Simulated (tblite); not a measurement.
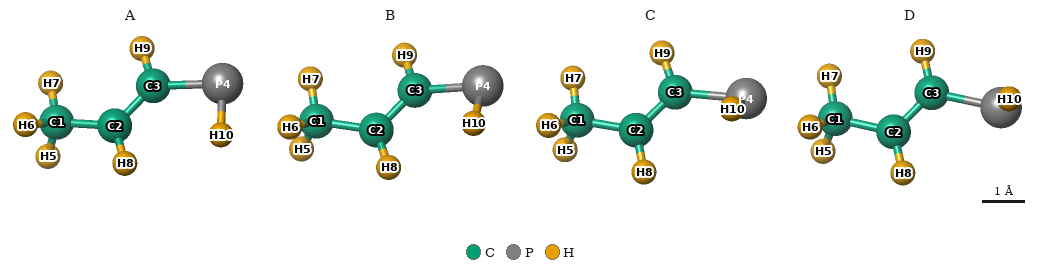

4 geometries from one relaxation of C3H6P (charge −1), in shuffled order. A ball-and-stick model, seen at a tilt.

Method: tblite 0.8.0, GFN2-xTB geometry optimisation, gas phase. 

> Order the frames from highest to lowest energy.

D, C, B, A. They are steps 0, 19, 27, 79, at +0.922 eV, +0.416 eV, +0.126 eV relative to the last. The energy falls by 0.922 eV in 79 geometry steps. The atom that moves furthest after the best rigid fit is H10 (1.05 Å). By element the largest moves are H 1.05 Å, P 0.62 Å, C 0.23 Å. Among the contacts that change: P4–H10 1.419 → 1.375 Å, C2–C3 1.313 → 1.343 Å, C1–H6 1.124 → 1.097 Å, C1–C2 1.487 → 1.500 Å. Bond angles that change, for instance: C3–P4–H10 110.7° → 95.3°, C2–C3–P4 119.9° → 129.3°, C2–C1–H6 104.6° → 111.5°. Groups turn about C3–P4 by about 85°. Cost: 0.18 s on 1 thread of INTEL(R) XEON(R) PLATINUM 8581C CPU @ 2.30GHz (shared host).

Hardware used: one thread of Intel Xeon Platinum 8581C. The machine was shared with other jobs.
